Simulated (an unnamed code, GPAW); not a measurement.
# Cl/Pd(110): work function by functional and basis, part 2 of 3

Wanted: work functions and dipole of Cl/Pd(110), with the cost of each level.

GPAW 26.7.0 and the unnamed code; unnamed-code plane waves; slab in vacuum with a dipole correction, relaxation; PAW set soft_1 (the session's first sound run).

So far: The starting structure; Relaxing the atoms.

**2. Relaxing the atoms (continued)**

The valence density, planar mean oscillates, so the rows of the table below give means over windows of 1.44 Å about each position, cut where the curve ends. Its maxima inside the range that stand out by 2 % of the span (Å: e/Å³): 7.9: 1.63, 9.4: 1.69, 10.7: 1.67, 12.1: 1.66, 13.7: 1.64. Its minima: 8.7: 0.741, 10.1: 0.748, 11.4: 0.655, 12.9: 0.643.

Valence density, planar mean against z; means over each step:

| z (Å) | valence density, planar mean (e/Å³) |
| --- | --- |
| 3.60 | 1.9e-5 |
| 5.04 | 8.0e-4 |
| 6.48 | 0.0482 |
| 7.92 | 1.09 |
| 9.36 | 1.20 |
| 10.80 | 1.18 |
| 12.24 | 1.16 |
| 13.68 | 1.13 |
| 15.12 | 0.423 |
| 16.56 | 0.0534 |
| 18.00 | 4.3e-4 |
| 19.44 | 4.5e-6 |

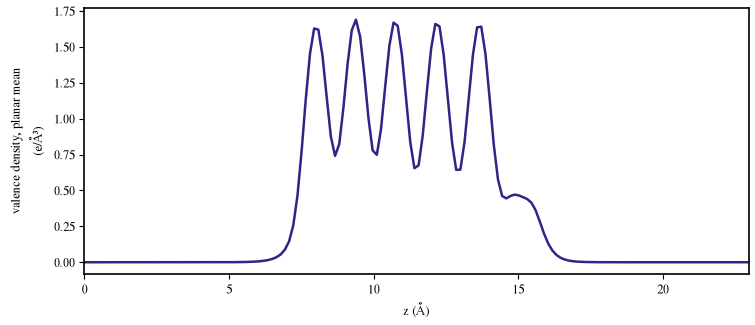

Valence density, planar mean against z.

The relaxation lowered the energy of the cell by 0.0607 eV.

**3. Plane waves, PBE**

The work function is the vacuum plateau of the electrostatic potential less the Fermi level; a dipole layer lets the two faces have plateaus of their own.

This step: GPAW, PAW setups; slab in vacuum (GPAW 26.7.0).

File run.py:

```python
import json
import numpy as np
from ase import Atoms
from gpaw import GPAW, PW

slab = Atoms(
    ['Pd', 'Pd', 'Pd', 'Pd', 'Pd', 'Cl'],
    positions=[
        [0.00000, 0.00000, 8.00000],
        [1.94500, 1.37532, 9.37532],
        [0.00000, 0.00000, 10.75065],
        [1.94500, 1.37532, 12.19804],
        [0.00000, 0.00000, 13.65978],
        [1.94500, -0.00000, 15.15342]],
    cell=[[3.89, 0.0, 0.0], [0.0, 2.75065, 0.0], [0.0, 0.0, 23.12006]],
    pbc=[True, True, False])

slab.calc = GPAW(mode=PW(400), xc='PBE', kpts={'size': (8, 11, 1), 'gamma': True},
                 occupations={'name': 'fermi-dirac', 'width': 0.1}, nbands='160%',
                 convergence={'density': 1e-05}, maxiter=200,
                 poissonsolver={'dipolelayer': 'xy'},
                 symmetry={'tolerance': 1e-3}, txt='slab.txt')
result = {}
energy = slab.get_potential_energy()
fermi = slab.calc.get_fermi_level()
v = slab.calc.get_electrostatic_potential().mean((0, 1)) - fermi
n = slab.calc.get_pseudo_density().mean((0, 1))
L = slab.cell[2, 2]
z = np.arange(len(v)) * L / len(v)
low, high = slab.positions[:, 2].min(), slab.positions[:, 2].max()
below, above = np.interp([low - 5.8, high + 5.8], z, v)
slopes = [np.interp(x, z, np.gradient(v, z)) for x in (low - 5.8, high + 5.8)]
eps = np.array([[slab.calc.get_eigenvalues(k, s) for k in range(len(slab.calc.get_ibz_k_points()))]
                for s in range(slab.calc.get_number_of_spins())]) - fermi
top, bottom = eps[eps < 0].max(), eps[eps > 0].min()
dipole = slab.get_dipole_moment()[2]
print(f'energy {energy:.4f} eV, Fermi level {fermi:.4f} eV, dipole {dipole:.5f} e A')
print(f'potential 5.8 A off the faces, from the Fermi level: lower {below:.4f} eV, upper {above:.4f} eV')
print(f'slope of the potential there: lower {slopes[0]:.5f}, upper {slopes[1]:.5f} eV/A')
print(f'nearest levels on the mesh: {top:.4f} and {bottom:.4f} eV')
print('magnetic moment', round(slab.get_magnetic_moment(), 3))
result.update(energy=energy, fermi=fermi, dipole=dipole, below=below, above=above, slopes=slopes, edges=[top, bottom],
              z=z.tolist(), v=v.tolist(), n=n.tolist(), positions=slab.positions.tolist(),
              forces=slab.get_forces(apply_constraint=False).tolist(), moments=slab.get_magnetic_moments().tolist())
json.dump(result, open('result.json', 'w'))
```

The run is started by

```console
OMP_NUM_THREADS=1 OPENBLAS_NUM_THREADS=1 python run.py
```

Numbers of over 12 decimals in the logs are rounded to 6 here.

The log of the run:

```text
energy -19.7198 eV, Fermi level -0.1062 eV, dipole -0.05105 e A
potential 5.8 A off the faces, from the Fermi level: lower 4.8887 eV, upper 5.7523 eV
slope of the potential there: lower -0.00011, upper 0.00011 eV/A
nearest levels on the mesh: -0.0073 and 0.0117 eV
magnetic moment 0.0
```

Numbers from this step:

```yaml
dipole_along_the_normal: -0.05105 e·Å
levels_nearest_the_fermi_level_on_the_mesh: -0.007304, 0.01165 eV from the Fermi level
upper_work_function: 5.752 eV
lower_work_function: 4.889 eV
```

The electrostatic potential energy of an electron (without an applied field's), less the Fermi level, planar mean oscillates, so the rows of the table below give means over windows of 1.44 Å about each position, cut where the curve ends. Its maxima inside the range that stand out by 2 % of the span (Å: eV): 8.7: -5.50, 10.1: -5.86, 11.5: -4.71, 13.0: -4.65, 14.4: -2.68. Its minima: 8.0: -12.6, 9.4: -13.2, 10.7: -13.1, 12.2: -13.0, 13.7: -12.9, 15.1: -14.1.

Table of electrostatic potential energy of an electron (without an applied field's), less the Fermi level, planar mean by z; means over each step:

| z (Å) | electrostatic potential energy of an electron (without an applied field's), less the Fermi level, planar mean (eV) |
| --- | --- |
| 0.72 | 4.94 |
| 2.16 | 4.89 |
| 3.60 | 4.89 |
| 5.04 | 4.87 |
| 6.48 | 3.90 |
| 7.92 | -7.55 |
| 9.36 | -9.23 |
| 10.80 | -9.02 |
| 12.24 | -8.73 |
| 13.68 | -8.42 |
| 15.12 | -7.00 |
| 16.56 | 4.90 |
| 18.00 | 5.74 |
| 19.44 | 5.75 |
| 20.88 | 5.75 |
| 22.32 | 5.72 |

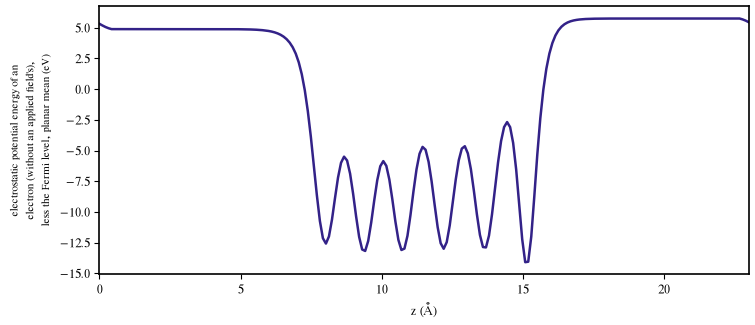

Electrostatic potential energy of an electron (without an applied field's), less the Fermi level, planar mean against z.

The pseudo valence density, planar mean oscillates, so the rows of the table below give means over windows of 1.5 Å about each position, cut where the curve ends. Its maxima inside the range that stand out by 2 % of the span (Å: e/Å³): 7.9: 1.67, 9.4: 1.75, 10.7: 1.74, 12.2: 1.75, 13.7: 1.72, 14.8: 0.482. Its minima: 8.8: 0.584, 10.1: 0.551, 11.6: 0.518, 12.8: 0.506, 14.6: 0.438.

Pseudo valence density, planar mean against z; means over each step:

| z (Å) | pseudo valence density, planar mean (e/Å³) |
| --- | --- |
| 3.75 | 3.1e-5 |
| 5.25 | 0.00148 |
| 6.75 | 0.113 |
| 8.25 | 1.03 |
| 9.75 | 1.09 |
| 11.25 | 1.05 |
| 12.75 | 1.03 |
| 14.25 | 0.837 |
| 15.75 | 0.264 |
| 17.25 | 0.00576 |
| 18.75 | 4.1e-5 |

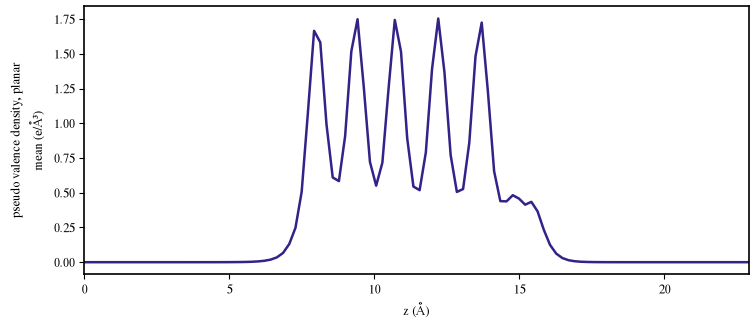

Pseudo valence density, planar mean against z.

Force by atom:

| atom | x (eV/Å) | y (eV/Å) | z (eV/Å) | size |
| --- | --- | --- | --- | --- |
| Pd1 | 0.000 | 0.000 | 0.067 | 0.067 |
| Pd2 | 0.000 | 0.000 | -0.408 | 0.408 |
| Pd3 | 0.000 | 0.000 | 0.330 | 0.330 |
| Pd4 | 0.000 | 0.000 | -0.003 | 0.003 |
| Pd5 | 0.000 | 0.000 | -0.034 | 0.034 |
| Cl6 | 0.000 | 0.000 | 0.048 | 0.048 |

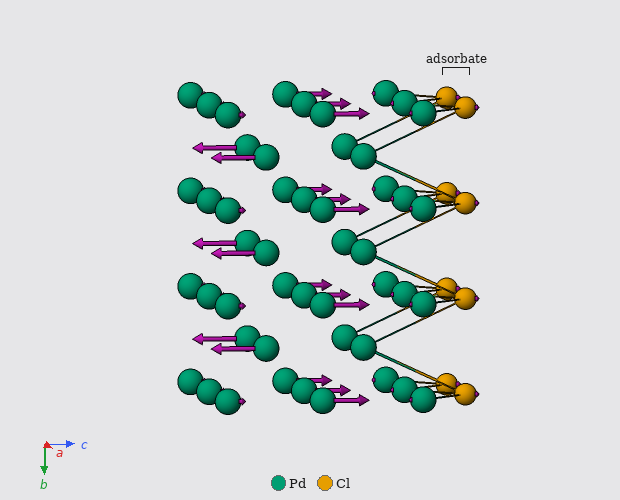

Force as arrows, the longest 0.408 eV/Å. 2×3×1 cells are drawn. Some periodic images of atoms are drawn too.

The potential is flat to 1.1e-4 eV/Å where it is read, so the vacuum is wide enough. The geometry is the other program's minimum; here the largest force on a free atom is 0.048 eV/Å.

**4. OptPBE vdW: xc = "optPBE-vdW"**

The same geometry under optPBE-vdW, to see how far the functional moves the levels against the vacuum (the van der Waals functionals take revPBE setups).

run.py, as its differences from that of step 3:

```diff
@@ -17,3 +17,3 @@
 
-slab.calc = GPAW(mode=PW(400), xc='PBE', kpts={'size': (8, 11, 1), 'gamma': True},
+slab.calc = GPAW(mode=PW(400), xc='optPBE-vdW', kpts={'size': (8, 11, 1), 'gamma': True},
                  occupations={'name': 'fermi-dirac', 'width': 0.1}, nbands='160%',
```

The log of the run:

```text
energy -97.8426 eV, Fermi level -0.2603 eV, dipole -0.05329 e A
potential 5.8 A off the faces, from the Fermi level: lower 5.0999 eV, upper 6.0014 eV
slope of the potential there: lower -0.00006, upper 0.00000 eV/A
nearest levels on the mesh: -0.0096 and 0.0027 eV
magnetic moment 0.0
```

This step gave:

```
dipole along the normal                    : -0.05329 e·Å
levels nearest the Fermi level on the mesh : -0.009633, 0.002695 eV from the Fermi level
upper work function                        : 6.001 eV
lower work function                        : 5.100 eV
```

The electrostatic potential energy of an electron (without an applied field's), less the Fermi level, planar mean oscillates, so the rows of the table below give means over windows of 1.44 Å about each position, cut where the curve ends. Its maxima inside the range that stand out by 2 % of the span (Å: eV): 8.7: -5.49, 10.1: -5.84, 11.5: -4.69, 13.0: -4.64, 14.4: -2.64. Its minima: 8.0: -12.5, 9.4: -13.1, 10.7: -13.1, 12.2: -13.0, 13.7: -12.8, 15.1: -14.0.

Electrostatic potential energy of an electron (without an applied field's), less the Fermi level, planar mean against z; means over each step:

| z (Å) | electrostatic potential energy of an electron (without an applied field's), less the Fermi level, planar mean (eV) |
| --- | --- |
| 0.72 | 5.16 |
| 2.16 | 5.10 |
| 3.60 | 5.10 |
| 5.04 | 5.07 |
| 6.48 | 4.04 |
| 7.92 | -7.48 |
| 9.36 | -9.20 |
| 10.80 | -8.99 |
| 12.24 | -8.70 |
| 13.68 | -8.38 |
| 15.12 | -6.91 |
| 16.56 | 5.11 |
| 18.00 | 5.99 |
| 19.44 | 6.00 |
| 20.88 | 6.00 |
| 22.32 | 5.97 |

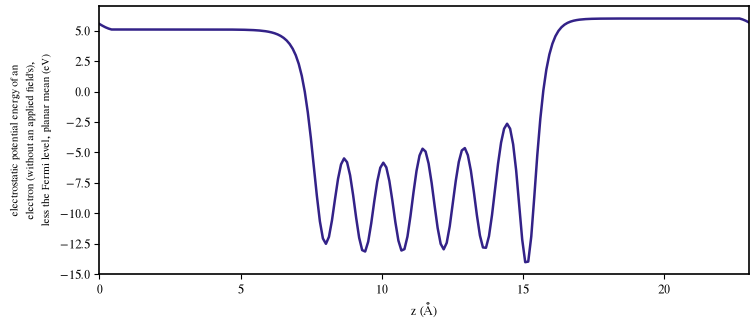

Electrostatic potential energy of an electron (without an applied field's), less the Fermi level, planar mean against z.

The pseudo valence density, planar mean oscillates, so the rows of the table below give means over windows of 1.5 Å about each position, cut where the curve ends. Its maxima inside the range that stand out by 2 % of the span (Å: e/Å³): 7.9: 1.67, 9.4: 1.75, 10.7: 1.75, 12.2: 1.76, 13.7: 1.73, 14.8: 0.482. Its minima: 8.8: 0.582, 10.1: 0.550, 11.6: 0.517, 12.8: 0.504, 14.6: 0.437.

Pseudo valence density, planar mean against z; means over each step:

| z (Å) | pseudo valence density, planar mean (e/Å³) |
| --- | --- |
| 3.75 | 4.5e-5 |
| 5.25 | 0.00167 |
| 6.75 | 0.113 |
| 8.25 | 1.03 |
| 9.75 | 1.09 |
| 11.25 | 1.05 |
| 12.75 | 1.03 |
| 14.25 | 0.837 |
| 15.75 | 0.264 |
| 17.25 | 0.00601 |
| 18.75 | 5.3e-5 |

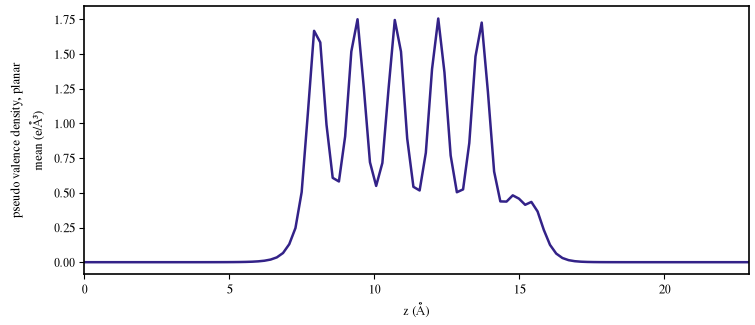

Pseudo valence density, planar mean against z.

Force by atom:

| atom | x (eV/Å) | y (eV/Å) | z (eV/Å) | size |
| --- | --- | --- | --- | --- |
| Pd1 | 0.000 | 0.000 | -0.422 | 0.422 |
| Pd2 | 0.000 | 0.000 | -0.487 | 0.487 |
| Pd3 | 0.000 | 0.000 | 0.397 | 0.397 |
| Pd4 | 0.000 | 0.000 | 0.083 | 0.083 |
| Pd5 | 0.000 | 0.000 | 0.052 | 0.052 |
| Cl6 | 0.000 | 0.000 | 0.376 | 0.376 |

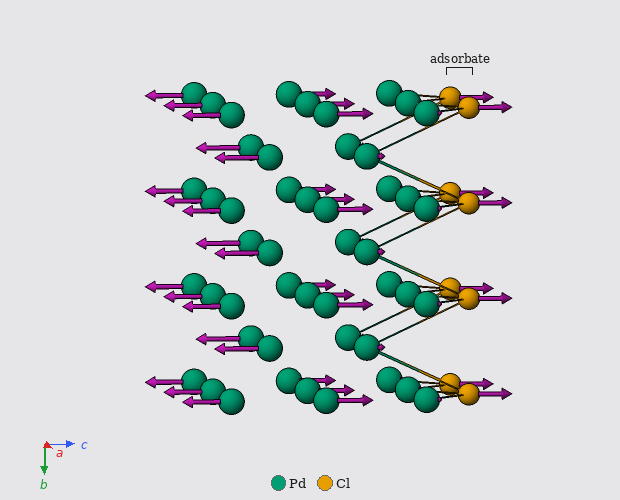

Force as arrows, the longest 0.487 eV/Å. 2×3×1 cells are drawn. Some periodic images of atoms are drawn too.

The upper face's work function is 6.001 eV, against 5.752 eV in the first plane-wave PBE run at this geometry.

**5. Self-consistent run: xc = "revPBE"**

The same geometry under revPBE, to see how far the functional moves the levels against the vacuum.

run.py, as its differences from that of step 4:

```diff
@@ -17,3 +17,3 @@
 
-slab.calc = GPAW(mode=PW(400), xc='optPBE-vdW', kpts={'size': (8, 11, 1), 'gamma': True},
+slab.calc = GPAW(mode=PW(400), xc='revPBE', kpts={'size': (8, 11, 1), 'gamma': True},
                  occupations={'name': 'fermi-dirac', 'width': 0.1}, nbands='160%',
```

The log of the run:

```text
energy -17.0270 eV, Fermi level -0.0008 eV, dipole -0.05523 e A
potential 5.8 A off the faces, from the Fermi level: lower 4.7254 eV, upper 5.6598 eV
slope of the potential there: lower 0.00001, upper 0.00000 eV/A
nearest levels on the mesh: -0.0079 and 0.0099 eV
magnetic moment 0.0
```

This step gave:

- dipole along the normal: -0.05523 e·Å
- levels nearest the Fermi level on the mesh: -0.007947, 0.009908 eV from the Fermi level
- upper work function: 5.660 eV
- lower work function: 4.725 eV

The electrostatic potential energy of an electron (without an applied field's), less the Fermi level, planar mean oscillates, so the rows of the table below give means over windows of 1.44 Å about each position, cut where the curve ends. Its maxima inside the range that stand out by 2 % of the span (Å: eV): 8.7: -5.58, 10.1: -5.94, 11.5: -4.79, 13.0: -4.73, 14.4: -2.75. Its minima: 8.0: -12.6, 9.4: -13.2, 10.7: -13.2, 12.2: -13.1, 13.7: -13.0, 15.1: -14.2.

Electrostatic potential energy of an electron (without an applied field's), less the Fermi level, planar mean against z; means over each step:

| z (Å) | electrostatic potential energy of an electron (without an applied field's), less the Fermi level, planar mean (eV) |
| --- | --- |
| 0.72 | 4.79 |
| 2.16 | 4.73 |
| 3.60 | 4.72 |
| 5.04 | 4.70 |
| 6.48 | 3.75 |
| 7.92 | -7.63 |
| 9.36 | -9.30 |
| 10.80 | -9.09 |
| 12.24 | -8.80 |
| 13.68 | -8.49 |
| 15.12 | -7.07 |
| 16.56 | 4.82 |
| 18.00 | 5.65 |
| 19.44 | 5.66 |
| 20.88 | 5.66 |
| 22.32 | 5.63 |

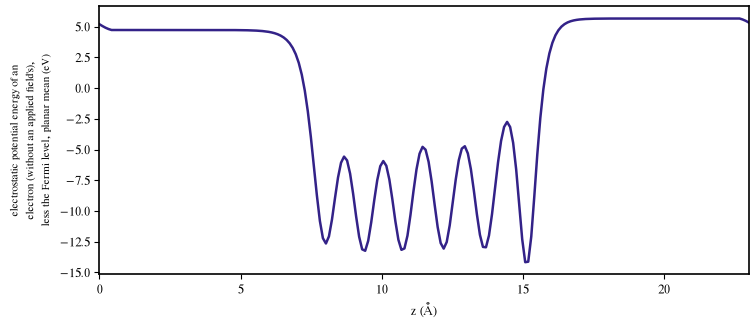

Electrostatic potential energy of an electron (without an applied field's), less the Fermi level, planar mean against z.

The upper face's work function is 5.660 eV, against 5.752 eV in the first plane-wave PBE run at this geometry.

**6. Self-consistent run: xc = "RPBE"**

The same geometry under RPBE, to see how far the functional moves the levels against the vacuum.

run.py, as its differences from that of step 5:

```diff
@@ -17,3 +17,3 @@
 
-slab.calc = GPAW(mode=PW(400), xc='revPBE', kpts={'size': (8, 11, 1), 'gamma': True},
+slab.calc = GPAW(mode=PW(400), xc='RPBE', kpts={'size': (8, 11, 1), 'gamma': True},
                  occupations={'name': 'fermi-dirac', 'width': 0.1}, nbands='160%',
```

The log of the run:

```text
energy -16.4994 eV, Fermi level 0.0140 eV, dipole -0.05668 e A
potential 5.8 A off the faces, from the Fermi level: lower 4.7080 eV, upper 5.6668 eV
slope of the potential there: lower -0.00007, upper 0.00004 eV/A
nearest levels on the mesh: -0.0079 and 0.0091 eV
magnetic moment 0.0
```

This step gave:

| Item | Value |
| --- | --- |
| dipole along the normal | -0.05668 e·Å |
| levels nearest the Fermi level on the mesh | -0.007927, 0.009134 eV from the Fermi level |
| upper work function | 5.667 eV |
| lower work function | 4.708 eV |

The electrostatic potential energy of an electron (without an applied field's), less the Fermi level, planar mean oscillates, so the rows of the table below give means over windows of 1.44 Å about each position, cut where the curve ends. Its maxima inside the range that stand out by 2 % of the span (Å: eV): 8.7: -5.61, 10.1: -5.97, 11.5: -4.82, 13.0: -4.77, 14.4: -2.78. Its minima: 8.0: -12.7, 9.4: -13.3, 10.7: -13.2, 12.2: -13.1, 13.7: -13.0, 15.1: -14.2.

Electrostatic potential energy of an electron (without an applied field's), less the Fermi level, planar mean against z; means over each step:

| z (Å) | electrostatic potential energy of an electron (without an applied field's), less the Fermi level, planar mean (eV) |
| --- | --- |
| 0.72 | 4.77 |
| 2.16 | 4.71 |
| 3.60 | 4.71 |
| 5.04 | 4.68 |
| 6.48 | 3.72 |
| 7.92 | -7.66 |
| 9.36 | -9.33 |
| 10.80 | -9.11 |
| 12.24 | -8.83 |
| 13.68 | -8.52 |
| 15.12 | -7.09 |
| 16.56 | 4.81 |
| 18.00 | 5.66 |
| 19.44 | 5.67 |
| 20.88 | 5.67 |
| 22.32 | 5.63 |

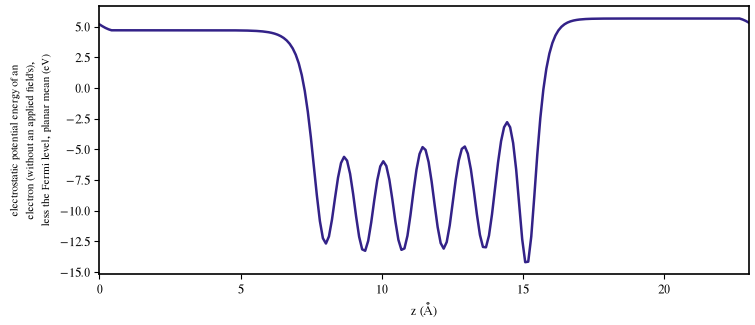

Electrostatic potential energy of an electron (without an applied field's), less the Fermi level, planar mean, plotted against z.

The upper face's work function is 5.667 eV, against 5.752 eV in the first plane-wave PBE run at this geometry.

**7. Real-space grid: mode = "fd"**

A real-space grid is a second complete basis, so it checks the plane-wave result.

run.py, as its differences from that of step 6:

```diff
@@ -3,3 +3,3 @@
 from ase import Atoms
-from gpaw import GPAW, PW
+from gpaw import GPAW
 
@@ -17,3 +17,3 @@
 
-slab.calc = GPAW(mode=PW(400), xc='RPBE', kpts={'size': (8, 11, 1), 'gamma': True},
+slab.calc = GPAW(mode='fd', h=0.18, xc='PBE', kpts={'size': (8, 11, 1), 'gamma': True},
                  occupations={'name': 'fermi-dirac', 'width': 0.1}, nbands='160%',
```

The log of the run:

```text
energy -20.0475 eV, Fermi level -5.3193 eV, dipole -0.05106 e A
potential 5.8 A off the faces, from the Fermi level: lower 4.8875 eV, upper 5.7511 eV
slope of the potential there: lower -0.00004, upper 0.00000 eV/A
nearest levels on the mesh: -0.0087 and 0.0101 eV
magnetic moment 0.0
```

Numbers from this step:

```yaml
dipole_along_the_normal: -0.05106 e·Å
levels_nearest_the_fermi_level_on_the_mesh: -0.008652, 0.01005 eV from the Fermi level
upper_work_function: 5.751 eV
lower_work_function: 4.888 eV
```

The electrostatic potential energy of an electron (without an applied field's), less the Fermi level, planar mean oscillates, so the rows of the table below give means over windows of 1.45 Å about each position, cut where the curve ends. Its maxima inside the range that stand out by 2 % of the span (Å: eV): 8.7: -5.49, 10.0: -5.91, 11.5: -4.68, 12.9: -4.62, 14.4: -2.68. Its minima: 8.0: -12.6, 9.4: -13.2, 10.7: -13.2, 12.2: -13.0, 13.6: -13.0, 15.2: -14.3.

The electrostatic potential energy of an electron (without an applied field's), less the Fermi level, planar mean by z; means over each step:

| z (Å) | electrostatic potential energy of an electron (without an applied field's), less the Fermi level, planar mean (eV) |
| --- | --- |
| 0.72 | 4.90 |
| 2.17 | 4.89 |
| 3.62 | 4.89 |
| 5.07 | 4.86 |
| 6.52 | 3.76 |
| 7.97 | -7.75 |
| 9.42 | -9.22 |
| 10.87 | -8.93 |
| 12.32 | -8.69 |
| 13.77 | -8.25 |
| 15.22 | -6.58 |
| 16.67 | 5.17 |
| 18.12 | 5.75 |
| 19.57 | 5.75 |
| 21.02 | 5.75 |
| 22.47 | 5.75 |

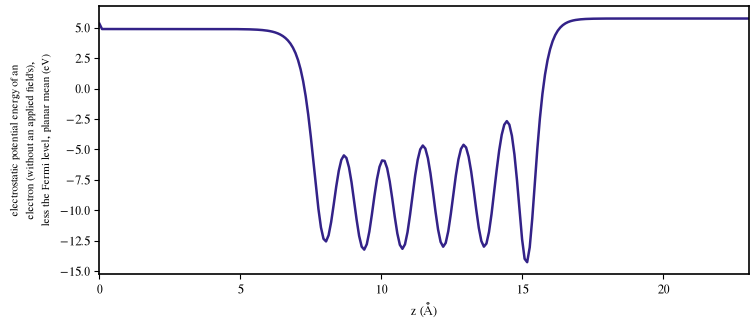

Electrostatic potential energy of an electron (without an applied field's), less the Fermi level, planar mean, plotted against z.

The upper face's work function is 5.751 eV, against 5.752 eV in the first plane-wave PBE run at this geometry.

(Part 2 of 3 ends here.)

[Logs are printed without paths, hosts, clocks, repeated set-up lines and the standing remarks that a program may print on its own settings, such as how far it seeks lower states.]

[Hosts, paths, dates, database ids (printed as entryN), source tags and the programs' standing remarks are cut or masked in the printed files.]
